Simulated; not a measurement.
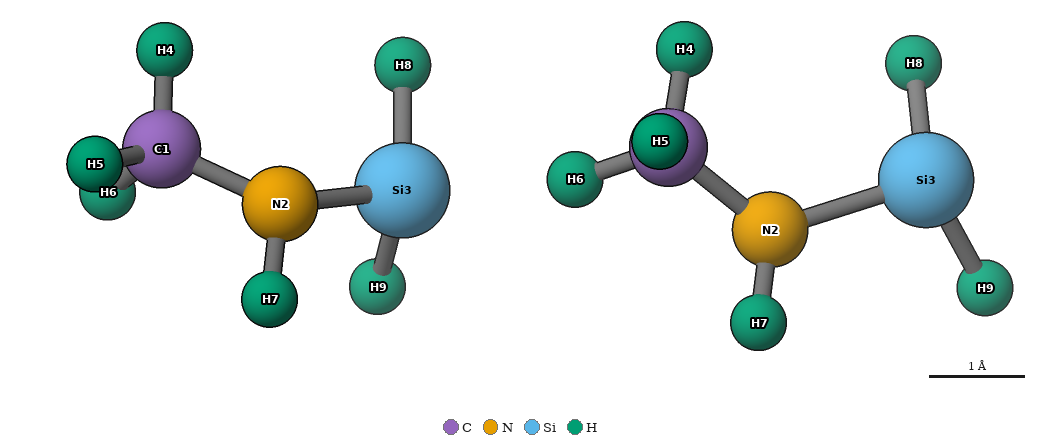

Two geometries of CH₆NSi (multiplicity 2) (coarse preliminary run), drawn at one scale. One is the start of a relaxation, the other its converged end. A ball-and-stick model, seen at a tilt.

The calculation used UKS PBE-D4/def2-SVP. (force threshold 0.03 eV/Å; at most 200 steps)

Question: Which geometry has the lower energy?

Answer: The right one is the relaxed one. The start comes from a force field. H9 moves most after the best rigid fit: 1.03 Å. Largest moves by element: H 1.03 Å, N 0.72 Å, Si 0.19 Å, C 0.16 Å. Among the contacts that change: Si3–H8 1.415 → 1.517 Å, N2–Si3 1.693 → 1.758 Å, C1–H4 1.045 → 1.109 Å, C1–N2 1.392 → 1.450 Å. Among the angles between lasting bonds that change: Si3–N2–H7 108.9° → 116.7°, N2–C1–H4 113.8° → 109.8°, H5–C1–H6 103.4° → 107.4°. The energy falls by 14.0 kcal/mol in 10 geometry steps. The largest force component goes from 3.6 to 0.025 eV/Å. The run took of the order of 40 core-seconds on a shared host.
